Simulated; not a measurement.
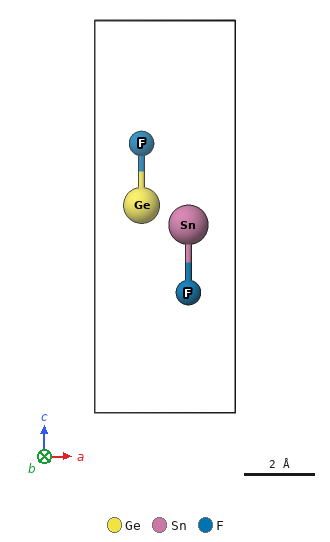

The starting structure (ball-and-stick view of the cell of the calculation, with the vacuum cut short, along the b axis). An atom can appear more than once, as a periodic image. Near neighbours in the periodic cell (some may lie outside the picture): Ge has 1 F at 1.78 Å; Sn has 1 F at 1.95 Å; F has 1 Ge at 1.78 Å; F has 1 Sn at 1.95 Å.

Geometry relaxation of SnGeF2 (part 1 of 3)

- system: SnGeF2 (slab, 4 atoms in the cell)
- method: DFT, LDA, plane waves, PAW, no spin polarisation

The geometry comes from this level: PBE.

Input file:
```yaml
crystal:
  lattice:
    - [4.676612021, 0.0, 0.0]
    - [-2.3383060105, 4.0500648138, 0.0]
    - [0.0, 0.0, 32.265466664]
  atoms:
    - { symbol: Ge, position: [0.3333333333, 0.6666666667, 0.3184403225] }
    - { symbol: Sn, position: [0.6666666667, 0.3333333333, 0.301168852] }
    - { symbol: F, position: [0.3333333333, 0.6666666667, 0.373722186] }
    - { symbol: F, position: [0.6666666667, 0.3333333333, 0.2406349855] }
  periodic: [true, true, false]
kpoints:
  mp_grid: { grid: [6, 6, 1] }
hamiltonian:
  xc: lda
scf:
  occupations: { method: fermi_dirac, width: 0.02 }
relax:
  f_tol: 0.005
  cell: {}
output:
  write_density: true
  write_potential: true
  elf: true
  volumetric_format: npy
```

Machine: 4 threads of AMD EPYC (Zen 3), 189 GiB of memory available, shared host.

Command:
```bash
dft run input.yaml --threads 4 --pin off --max-ram 5529MiB --backend cpu --events-out ev --progress --plain --runs-dir out
```

Output:
```
Engine: dft, x86_64-unknown-linux-gnu
Pseudopotentials: kind: paw
Pseudopotential: Ge, paw, valence charge 14, recommended cutoff 420 eV (normal), Ge.paw
Pseudopotential: Sn, paw, valence charge 14, recommended cutoff 420 eV (normal), Sn.paw
Pseudopotential: F, paw, valence charge 7, recommended cutoff 420 eV (normal), F.paw
Functional definition: SPW92
  exchange = slater_x
  correlation = pw_c
Crystal: 4 atoms, lattice volume = 611.127 Å³
Basis set: ecut = 420 eV, 11945 PW (Γ)
Bands: 26, of which v1, the nominal top of the filled ones, is band 21 counted from 1 (20 counted from 0)
Symmetry: 6 space group operations
Space group: P3m1 (ITA 156), of the structure as read, at distance tolerance 8.5e-5 Å
k-points: 7 of 36 (time reversal used)
Non-local potential: Ge, projectors of the file, l = 0: 2, l = 1: 2, l = 2: 3, l = 3: 1
Non-local potential: Sn, projectors of the file, l = 0: 2, l = 1: 2, l = 2: 2, l = 3: 2
Non-local potential: F, projectors of the file, l = 0: 2, l = 1: 2, l = 2: 1
PAW form: soft (Blöchl's): semilocal exchange-correlation on the pseudo side does not see the compensation charge
PAW frozen core: Ge, regenerated for the run's functional, and the local potential with it (the file was generated under x = pbe(κ = 0.804, μ = 0.2195149727645171), c = pbe(β = 0.06672455060314922))
PAW frozen core: Sn, regenerated for the run's functional, and the local potential with it (the file was generated under x = pbe(κ = 0.804, μ = 0.2195149727645171), c = pbe(β = 0.06672455060314922))
PAW frozen core: F, regenerated for the run's functional, and the local potential with it (the file was generated under x = pbe(κ = 0.804, μ = 0.2195149727645171), c = pbe(β = 0.06672455060314922))
PAW one-centre angular grid: Ge, 590 points (default); XC on 64 Gauss nodes
PAW one-centre angular grid: Sn, 590 points (default); XC on 64 Gauss nodes
PAW one-centre angular grid: F, 110 points (default); XC on 64 Gauss nodes
Initial density: superposition of atomic densities (neutral atoms: chi_scale 0, normalization atom), corrected by the library's trained network
Initial wavefunctions: pseudopotential atomic-orbital guess
Functional: x = slater, c = lda
SCF iter   1: F=—  HF=-11681.923979 eV  |F-HF|=—  |Δ(HF+E_count)|=         —  Δρ=5.25e-3  dr2=1.75e-1  ethr=1.77e-3  ⟨swp⟩=13.1  Hψ=1274  notcnv=0
preconditioner: auto → LDOS  [metal: Δε(μ)=0.000 eV  Ē_g=8.295 eV  σ=0.020 eV  W_gap=0.00  n_scr=70 (ndim 8)  ℏωp=6.4 eV  f_vac=0.825  D(μ)=1.39/eV (n_scr^D=6)  β→1.0]
SCF iter   2: F=—  HF=-11681.901955 eV  |F-HF|=—  |Δ(HF+E_count)|=   2.20e-2  Δρ=4.87e-3  dr2=8.23e-2  ethr=4.16e-4  ⟨swp⟩=3.7  Hψ=428  notcnv=0  defer=6
SCF iter   3: F=—  HF=-11681.886716 eV  |F-HF|=—  |Δ(HF+E_count)|=   1.52e-2  Δρ=9.65e-4  dr2=3.62e-3  ethr=1.96e-4  ⟨swp⟩=3.0  Hψ=379  notcnv=0  defer=6
SCF iter   4: F=—  HF=-11681.886441 eV  |F-HF|=—  |Δ(HF+E_count)|=   2.76e-4  Δρ=1.37e-4  dr2=1.63e-4  ethr=8.61e-6  ⟨swp⟩=3.0  Hψ=332  notcnv=0  defer=6
SCF iter   5: F=—  HF=-11681.886629 eV  |F-HF|=—  |Δ(HF+E_count)|=   1.89e-4  Δρ=3.85e-5  dr2=1.23e-5  ethr=3.87e-7  ⟨swp⟩=3.3  Hψ=394  notcnv=0  defer=6
SCF iter   6: F=—  HF=-11681.886740 eV  |F-HF|=—  |Δ(HF+E_count)|=   1.11e-4  Δρ=1.59e-5  dr2=1.18e-6  ethr=2.92e-8  ⟨swp⟩=3.6  Hψ=441  notcnv=0  defer=6
SCF iter   7: F=—  HF=-11681.886744 eV  |F-HF|=—  |Δ(HF+E_count)|=   4.17e-6  Δρ=5.89e-6  dr2=1.14e-7  ethr=2.82e-9  ⟨swp⟩=2.9  Hψ=306  notcnv=0  defer=6
SCF iter   8: F=-11681.886745 eV  HF=-11681.886745 eV  |F-HF|=1.40e-7  |Δ(HF+E_count)|=   6.13e-7  Δρ=1.15e-6  dr2=6.86e-9  ethr=2.38e-10  ⟨swp⟩=13.3  Hψ=1574  notcnv=0
SCF 1 converged in 8 iterations: F = -11681.886745 eV  dr2 = 6.86e-9
  greatest PAW one-centre occupation: 0.999 electrons in one spin orbital (limit 2), on the Ge atom at site 0 (counted from 0), in its partial waves of l = 2
relax step   1: F+E_penalty+E_count = -11681.88674523 eV  Δ(F+E_penalty+E_count) = +0.000e0 eV  max|allowed force component| = 8.160e-1 eV/Å  Δτ_max = 0.0000 Å  P = -1.138 N/m  Ω = 611.127 Å³  fix = [c, alpha, beta]  reactions: c +0.000 N/m  (8 SCF iters, dr2 threshold 1.00e-7 eV, accepted)
Crystal: 4 atoms, lattice volume = 597.721 Å³
Basis set: ecut = 420 eV, 11741 PW (Γ)
Initial density: handed on by an earlier stage of this run
Initial wavefunctions: those handed on with the density
iter 1 solved again at ethr=6.82e-4 eV; its pass at ethr=3.10e-3 eV (dr2=2.87e-1 eV) is discarded
SCF iter   1: F=—  HF=-11681.919543 eV  |F-HF|=—  |Δ(HF+E_count)|=         —  Δρ=1.19e-2  dr2=2.88e-1  ethr=6.82e-4  ⟨swp⟩=2.0  Hψ=1461  notcnv=0
preconditioner: auto → LDOS  [metal: Δε(μ)=0.000 eV  Ē_g=8.902 eV  σ=0.020 eV  W_gap=0.00  n_scr=70 (ndim 8)  ℏωp=6.4 eV  f_vac=0.829  D(μ)=1.39/eV (n_scr^D=6)  β→1.0]
SCF iter   2: F=—  HF=-11681.875994 eV  |F-HF|=—  |Δ(HF+E_count)|=   4.35e-2  Δρ=5.42e-3  dr2=1.23e-1  ethr=6.82e-4  ⟨swp⟩=5.0  Hψ=432  notcnv=0
SCF iter   3: F=—  HF=-11681.835272 eV  |F-HF|=—  |Δ(HF+E_count)|=   4.07e-2  Δρ=1.50e-3  dr2=9.18e-3  ethr=2.93e-4  ⟨swp⟩=3.7  Hψ=435  notcnv=0  defer=6
SCF iter   4: F=—  HF=-11681.832705 eV  |F-HF|=—  |Δ(HF+E_count)|=   2.57e-3  Δρ=2.06e-4  dr2=2.38e-4  ethr=2.19e-5  ⟨swp⟩=3.0  Hψ=364  notcnv=0  defer=6
SCF iter   5: F=—  HF=-11681.832925 eV  |F-HF|=—  |Δ(HF+E_count)|=   2.20e-4  Δρ=5.71e-5  dr2=1.98e-5  ethr=5.67e-7  ⟨swp⟩=2.7  Hψ=332  notcnv=0  defer=6
SCF iter   6: F=—  HF=-11681.832990 eV  |F-HF|=—  |Δ(HF+E_count)|=   6.46e-5  Δρ=1.69e-5  dr2=1.38e-6  ethr=4.72e-8  ⟨swp⟩=3.3  Hψ=362  notcnv=0  defer=6
SCF iter   7: F=-11681.833001 eV  HF=-11681.833001 eV  |F-HF|=6.42e-7  |Δ(HF+E_count)|=   1.10e-5  Δρ=5.86e-6  dr2=1.26e-7  ethr=9.52e-10  ⟨swp⟩=15.3  Hψ=1749  notcnv=0
SCF 2 converged in 7 iterations: F = -11681.833001 eV  dr2 = 1.26e-7
relax step   2: F+E_penalty+E_count = -11681.83300129 eV  Δ(F+E_penalty+E_count) = +5.374e-2 eV  max|allowed force component| = 6.971e-1 eV/Å  Δτ_max = 0.1833 Å  P = -0.049 N/m  Ω = 597.721 Å³  energy of the carried Pulay correction = +5.569e-3 eV  fix = [c, alpha, beta]  (7 SCF iters, dr2 threshold 4.00e-7 eV, rejected (line search))
Crystal: 4 atoms, lattice volume = 595.919 Å³
Basis set: ecut = 420 eV, 11717 PW (Γ)
iter 1 solved again at ethr=3.26e-4 eV; its pass at ethr=3.10e-3 eV (dr2=1.37e-1 eV) is discarded
SCF iter   1: F=—  HF=-11681.989866 eV  |F-HF|=—  |Δ(HF+E_count)|=         —  Δρ=8.53e-3  dr2=1.36e-1  ethr=3.26e-4  ⟨swp⟩=2.0  Hψ=1277  notcnv=0
preconditioner: auto → LDOS  [metal: Δε(μ)=0.000 eV  Ē_g=8.651 eV  σ=0.020 eV  W_gap=0.00  n_scr=60 (ndim 8)  ℏωp=6.5 eV  f_vac=0.828  D(μ)=1.39/eV (n_scr^D=6)  β→1.0]
SCF iter   2: F=—  HF=-11681.964947 eV  |F-HF|=—  |Δ(HF+E_count)|=   2.49e-2  Δρ=3.10e-3  dr2=4.53e-2  ethr=3.23e-4  ⟨swp⟩=3.6  Hψ=423  notcnv=0
SCF iter   3: F=—  HF=-11681.946732 eV  |F-HF|=—  |Δ(HF+E_count)|=   1.82e-2  Δρ=6.40e-4  dr2=2.26e-3  ethr=1.08e-4  ⟨swp⟩=4.0  Hψ=441  notcnv=0  defer=3
SCF iter   4: F=—  HF=-11681.945989 eV  |F-HF|=—  |Δ(HF+E_count)|=   7.42e-4  Δρ=1.60e-4  dr2=1.58e-4  ethr=5.38e-6  ⟨swp⟩=3.0  Hψ=400  notcnv=0  defer=6
SCF iter   5: F=—  HF=-11681.946020 eV  |F-HF|=—  |Δ(HF+E_count)|=   3.09e-5  Δρ=3.78e-5  dr2=6.19e-6  ethr=3.76e-7  ⟨swp⟩=3.0  Hψ=388  notcnv=0  defer=6
SCF iter   6: F=—  HF=-11681.946052 eV  |F-HF|=—  |Δ(HF+E_count)|=   3.18e-5  Δρ=1.75e-5  dr2=1.34e-6  ethr=1.47e-8  ⟨swp⟩=2.9  Hψ=323  notcnv=0  defer=6
SCF iter   7: F=—  HF=-11681.946149 eV  |F-HF|=—  |Δ(HF+E_count)|=   9.75e-5  Δρ=4.19e-6  dr2=8.43e-8  ethr=3.18e-9  ⟨swp⟩=2.7  Hψ=323  notcnv=0  defer=6
SCF iter   8: F=—  HF=-11681.946151 eV  |F-HF|=—  |Δ(HF+E_count)|=   1.48e-6  Δρ=1.00e-6  dr2=3.89e-9  ethr=2.01e-10  ⟨swp⟩=3.3  Hψ=403  notcnv=0  defer=6
SCF iter   9: F=—  HF=-11681.946151 eV  |F-HF|=—  |Δ(HF+E_count)|=   3.39e-8  Δρ=3.98e-7  dr2=5.52e-10  ethr=9.26e-12  ⟨swp⟩=3.0  Hψ=359  notcnv=0  defer=6
SCF iter  10: F=—  HF=-11681.946151 eV  |F-HF|=—  |Δ(HF+E_count)|=   1.59e-9  Δρ=1.34e-7  dr2=6.15e-11  ethr=1.31e-12  ⟨swp⟩=2.9  Hψ=365  notcnv=0  defer=6
SCF iter  11: F=-11681.946151 eV  HF=-11681.946151 eV  |F-HF|=9.46e-11  |Δ(HF+E_count)|=  5.58e-10  Δρ=3.42e-8  dr2=3.99e-12  ethr=1.00e-12  ⟨swp⟩=9.9  Hψ=1103  notcnv=0
SCF 3 converged in 11 iterations: F = -11681.946151 eV  dr2 = 3.99e-12
relax step   3: F+E_penalty+E_count = -11681.94615097 eV  Δ(F+E_penalty+E_count) = -5.941e-2 eV  max|allowed force component| = 4.313e-1 eV/Å  Δτ_max = 0.0581 Å  P = -0.549 N/m  Ω = 595.919 Å³  energy of the carried Pulay correction = +6.327e-3 eV  fix = [c, alpha, beta]  reactions: c -0.000 N/m  (11 SCF iters, accepted)
Crystal: 4 atoms, lattice volume = 583.244 Å³
Basis set: ecut = 420 eV, 11489 PW (Γ)
iter 1 solved again at ethr=4.37e-6 eV; its pass at ethr=3.10e-3 eV (dr2=1.84e-3 eV) is discarded
SCF iter   1: F=—  HF=-11681.965415 eV  |F-HF|=—  |Δ(HF+E_count)|=         —  Δρ=5.76e-4  dr2=1.82e-3  ethr=4.37e-6  ⟨swp⟩=3.3  Hψ=1420  notcnv=0
preconditioner: auto → LDOS  [metal: Δε(μ)=0.000 eV  Ē_g=8.815 eV  σ=0.020 eV  W_gap=0.00  n_scr=60 (ndim 8)  ℏωp=6.5 eV  f_vac=0.826  D(μ)=1.39/eV (n_scr^D=6)  β→1.0]
SCF iter   2: F=—  HF=-11681.965128 eV  |F-HF|=—  |Δ(HF+E_count)|=   2.87e-4  Δρ=5.05e-4  dr2=8.65e-4  ethr=4.33e-6  ⟨swp⟩=2.6  Hψ=336  notcnv=0
SCF iter   3: F=—  HF=-11681.964883 eV  |F-HF|=—  |Δ(HF+E_count)|=   2.45e-4  Δρ=1.70e-4  dr2=9.78e-5  ethr=2.06e-6  ⟨swp⟩=2.9  Hψ=362  notcnv=0
SCF iter   4: F=—  HF=-11681.965011 eV  |F-HF|=—  |Δ(HF+E_count)|=   1.29e-4  Δρ=2.82e-5  dr2=4.70e-6  ethr=2.33e-7  ⟨swp⟩=3.0  Hψ=335  notcnv=0
SCF iter   5: F=—  HF=-11681.965028 eV  |F-HF|=—  |Δ(HF+E_count)|=   1.65e-5  Δρ=1.56e-5  dr2=9.48e-7  ethr=1.12e-8  ⟨swp⟩=2.7  Hψ=359  notcnv=0
SCF iter   6: F=-11681.965031 eV  HF=-11681.965030 eV  |F-HF|=5.83e-7  |Δ(HF+E_count)|=   2.21e-6  Δρ=2.05e-6  dr2=2.88e-8  ethr=9.52e-10  ⟨swp⟩=14.3  Hψ=1673  notcnv=0
SCF 4 converged in 6 iterations: F = -11681.965031 eV  dr2 = 2.88e-8
relax step   4: F+E_penalty+E_count = -11681.96503076 eV  Δ(F+E_penalty+E_count) = -1.888e-2 eV  max|allowed force component| = 1.532e-1 eV/Å  Δτ_max = 0.0093 Å  P = -0.137 N/m  Ω = 583.244 Å³  energy of the carried Pulay correction = +1.172e-2 eV  fix = [c, alpha, beta]  reactions: c -0.000 N/m  (6 SCF iters, dr2 threshold 4.00e-7 eV, accepted)
Crystal: 4 atoms, lattice volume = 578.374 Å³
Basis set: ecut = 420 eV, 11381 PW (Γ)
iter 1 solved again at ethr=3.66e-6 eV; its pass at ethr=3.10e-3 eV (dr2=1.54e-3 eV) is discarded
SCF iter   1: F=—  HF=-11681.969766 eV  |F-HF|=—  |Δ(HF+E_count)|=         —  Δρ=9.00e-4  dr2=1.51e-3  ethr=3.66e-6  ⟨swp⟩=3.6  Hψ=1347  notcnv=0
preconditioner: auto → LDOS  [metal: Δε(μ)=0.000 eV  Ē_g=8.844 eV  σ=0.020 eV  W_gap=0.00  n_scr=60 (ndim 8)  ℏωp=6.6 eV  f_vac=0.826  D(μ)=1.39/eV (n_scr^D=6)  β→1.0]
SCF iter   2: F=—  HF=-11681.969394 eV  |F-HF|=—  |Δ(HF+E_count)|=   3.72e-4  Δρ=2.79e-4  dr2=3.24e-4  ethr=3.60e-6  ⟨swp⟩=2.1  Hψ=330  notcnv=0
SCF iter   3: F=—  HF=-11681.969403 eV  |F-HF|=—  |Δ(HF+E_count)|=   8.65e-6  Δρ=8.40e-5  dr2=3.61e-5  ethr=7.72e-7  ⟨swp⟩=3.3  Hψ=416  notcnv=0
SCF iter   4: F=—  HF=-11681.969406 eV  |F-HF|=—  |Δ(HF+E_count)|=   2.92e-6  Δρ=2.29e-5  dr2=2.64e-6  ethr=8.60e-8  ⟨swp⟩=3.4  Hψ=402  notcnv=0
SCF iter   5: F=-11681.969419 eV  HF=-11681.969416 eV  |F-HF|=3.01e-6  |Δ(HF+E_count)|=   1.10e-5  Δρ=6.52e-6  dr2=2.41e-7  ethr=9.52e-10  ⟨swp⟩=14.7  Hψ=1718  notcnv=0
SCF 5 converged in 5 iterations: F = -11681.969419 eV  dr2 = 2.41e-7
relax step   5: F+E_penalty+E_count = -11681.96941948 eV  Δ(F+E_penalty+E_count) = -4.389e-3 eV  max|allowed force component| = 4.378e-2 eV/Å  Δτ_max = 0.0156 Å  P = -0.018 N/m  Ω = 578.374 Å³  energy of the carried Pulay correction = +1.383e-2 eV  fix = [c, alpha, beta]  reactions: c -0.000 N/m  (5 SCF iters, dr2 threshold 4.00e-7 eV, accepted)
Crystal: 4 atoms, lattice volume = 577.664 Å³
Basis set: ecut = 420 eV, 11357 PW (Γ)
iter 1 solved again at ethr=2.01e-7 eV; its pass at ethr=3.10e-3 eV (dr2=8.42e-5 eV) is discarded
SCF iter   1: F=—  HF=-11681.969843 eV  |F-HF|=—  |Δ(HF+E_count)|=         —  Δρ=2.40e-4  dr2=8.96e-5  ethr=2.01e-7  ⟨swp⟩=3.1  Hψ=1226  notcnv=0
preconditioner: auto → LDOS  [metal: Δε(μ)=0.000 eV  Ē_g=8.847 eV  σ=0.020 eV  W_gap=0.00  n_scr=60 (ndim 8)  ℏωp=6.6 eV  f_vac=0.826  D(μ)=1.39/eV (n_scr^D=6)  β→1.0]
SCF iter   2: F=—  HF=-11681.969830 eV  |F-HF|=—  |Δ(HF+E_count)|=   1.29e-5  Δρ=9.55e-5  dr2=3.34e-5  ethr=2.01e-7  ⟨swp⟩=3.0  Hψ=313  notcnv=0
SCF iter   3: F=—  HF=-11681.969820 eV  |F-HF|=—  |Δ(HF+E_count)|=   1.01e-5  Δρ=2.34e-5  dr2=1.72e-6  ethr=7.96e-8  ⟨swp⟩=2.9  Hψ=327  notcnv=0
SCF iter   4: F=-11681.969821 eV  HF=-11681.969820 eV  |F-HF|=5.09e-7  |Δ(HF+E_count)|=   3.14e-7  Δρ=4.48e-6  dr2=7.25e-8  ethr=2.85e-10  ⟨swp⟩=12.6  Hψ=1963  notcnv=0
SCF 6 converged in 4 iterations: F = -11681.969821 eV  dr2 = 7.25e-8
relax step   6: F+E_penalty+E_count = -11681.96982082 eV  Δ(F+E_penalty+E_count) = -4.013e-4 eV  max|allowed force component| = 4.060e-3 eV/Å  Δτ_max = 0.0035 Å  P = +0.001 N/m  Ω = 577.664 Å³  energy of the carried Pulay correction = +1.414e-2 eV  fix = [c, alpha, beta]  reactions: c +0.000 N/m  (4 SCF iters, dr2 threshold 1.20e-7 eV, accepted)
Initial wavefunctions: pseudopotential atomic-orbital guess (no wavefunctions were taken with the density)
iter 1 solved again at ethr=6.45e-7 eV; its pass at ethr=3.10e-3 eV (dr2=2.71e-4 eV) is discarded
SCF iter   1: F=—  HF=-11681.959570 eV  |F-HF|=—  |Δ(HF+E_count)|=         —  Δρ=1.72e-4  dr2=2.40e-5  ethr=6.45e-7  ⟨swp⟩=4.9  Hψ=1991  notcnv=0
SCF iter   2: F=—  HF=-11681.959571 eV  |F-HF|=—  |Δ(HF+E_count)|=   9.96e-7  Δρ=9.88e-5  dr2=2.94e-5  ethr=5.71e-8  ⟨swp⟩=3.0  Hψ=374  notcnv=0
SCF iter   3: F=—  HF=-11681.959560 eV  |F-HF|=—  |Δ(HF+E_count)|=   1.11e-5  Δρ=2.20e-5  dr2=1.16e-6  ethr=5.71e-8  ⟨swp⟩=2.7  Hψ=354  notcnv=0
SCF iter   4: F=—  HF=-11681.959682 eV  |F-HF|=—  |Δ(HF+E_count)|=   1.21e-4  Δρ=3.67e-6  dr2=4.45e-8  ethr=2.77e-9  ⟨swp⟩=2.9  Hψ=335  notcnv=0
SCF iter   5: F=—  HF=-11681.959682 eV  |F-HF|=—  |Δ(HF+E_count)|=   5.37e-7  Δρ=1.58e-6  dr2=1.12e-8  ethr=1.06e-10  ⟨swp⟩=3.1  Hψ=370  notcnv=0
SCF iter   6: F=—  HF=-11681.959682 eV  |F-HF|=—  |Δ(HF+E_count)|=   1.20e-7  Δρ=5.77e-7  dr2=1.81e-9  ethr=2.68e-11  ⟨swp⟩=2.7  Hψ=370  notcnv=0
SCF iter   7: F=—  HF=-11681.959682 eV  |F-HF|=—  |Δ(HF+E_count)|=   2.54e-8  Δρ=1.80e-7  dr2=1.62e-10  ethr=4.31e-12  ⟨swp⟩=3.1  Hψ=357  notcnv=0
SCF iter   8: F=-11681.959682 eV  HF=-11681.959682 eV  |F-HF|=4.00e-11  |Δ(HF+E_count)|=   2.01e-9  Δρ=3.42e-8  dr2=3.84e-12  ethr=1.00e-12  ⟨swp⟩=10.1  Hψ=1398  notcnv=0
SCF 7 converged in 8 iterations: F = -11681.959682 eV  dr2 = 3.84e-12
relax step   7: F+E_penalty+E_count = -11681.95968220 eV  Δ(F+E_penalty+E_count) = +1.014e-2 eV  max|allowed force component| = 3.209e-3 eV/Å  Δτ_max = 0.0000 Å  P = -0.117 N/m  Ω = 577.664 Å³  fix = [c, alpha, beta]  reactions: c -0.000 N/m  stress off target by 1.17e-1 N/m on what of the cell is left free  SCF on the basis re-selected at this cell (its energy is not comparable with the rows above)  (8 SCF iters)
basis re-selected at this cell: Δ(F+E_penalty+E_count) = +1.014e-2 eV, ΔP = -0.118 N/m vs the last step (what re-selecting the basis moved, of the pressure what is left beyond the Pulay correction that the steps carried, after the strain that the cell walked since its last selection, with what the two solves' SCF thresholds leave and, on support functions, any second-order correction that the steps lacked; it is no measure of the basis error at this ecutwfc). This SCF's stress stands 1.17e-1 N/m from its target on what of the cell is left free (relax.cell.stress_2d_tol is 5.00e-2 N/m) and its largest allowed force component is 3.21e-3 eV/Å (relax.f_tol is 5.00e-3 eV/Å): not within both, so this SCF does not close the relaxation
Crystal: 4 atoms, lattice volume = 576.567 Å³
Basis set: ecut = 420 eV, 11309 PW (Γ)
iter 1 solved again at ethr=5.84e-8 eV; its pass at ethr=3.10e-3 eV (dr2=2.45e-5 eV) is discarded
SCF iter   1: F=—  HF=-11681.960257 eV  |F-HF|=—  |Δ(HF+E_count)|=         —  Δρ=1.02e-4  dr2=2.19e-5  ethr=5.84e-8  ⟨swp⟩=4.0  Hψ=1300  notcnv=0
preconditioner: auto → LDOS  [metal: Δε(μ)=0.000 eV  Ē_g=8.852 eV  σ=0.020 eV  W_gap=0.00  n_scr=60 (ndim 8)  ℏωp=6.6 eV  f_vac=0.826  D(μ)=1.39/eV (n_scr^D=6)  β→1.0]
SCF iter   2: F=—  HF=-11681.960253 eV  |F-HF|=—  |Δ(HF+E_count)|=   3.84e-6  Δρ=3.00e-5  dr2=3.97e-6  ethr=5.21e-8  ⟨swp⟩=2.1  Hψ=294  notcnv=0
SCF iter   3: F=—  HF=-11681.960372 eV  |F-HF|=—  |Δ(HF+E_count)|=   1.19e-4  Δρ=8.56e-6  dr2=4.53e-7  ethr=9.45e-9  ⟨swp⟩=3.0  Hψ=347  notcnv=0
SCF iter   4: F=—  HF=-11681.960372 eV  |F-HF|=—  |Δ(HF+E_count)|=   2.87e-7  Δρ=3.02e-6  dr2=5.12e-8  ethr=1.08e-9  ⟨swp⟩=3.0  Hψ=336  notcnv=0
SCF iter   5: F=-11681.960372 eV  HF=-11681.960372 eV  |F-HF|=1.05e-7  |Δ(HF+E_count)|=   2.31e-7  Δρ=8.37e-7  dr2=3.48e-9  ethr=3.99e-11  ⟨swp⟩=13.0  Hψ=1536  notcnv=0
SCF 8 converged in 5 iterations: F = -11681.960372 eV  dr2 = 3.48e-9
relax step   8: F+E_penalty+E_count = -11681.96037225 eV  Δ(F+E_penalty+E_count) = -6.900e-4 eV  max|allowed force component| = 3.311e-3 eV/Å  Δτ_max = 0.0013 Å  P = -0.080 N/m  Ω = 576.567 Å³  energy of the carried Pulay correction = +4.813e-4 eV  fix = [c, alpha, beta]  reactions: c -0.000 N/m  (5 SCF iters, dr2 threshold 1.67e-8 eV, accepted)
Crystal: 4 atoms, lattice volume = 574.377 Å³
Basis set: ecut = 420 eV, 11225 PW (Γ)
iter 1 solved again at ethr=1.49e-7 eV; its pass at ethr=3.10e-3 eV (dr2=6.27e-5 eV) is discarded
```

Cost: the LDA relaxation behind this (4 atoms in its input) took 63 s of wall time on 4 threads of AMD EPYC (Zen 3). The machine was shared, and the program was a development build.
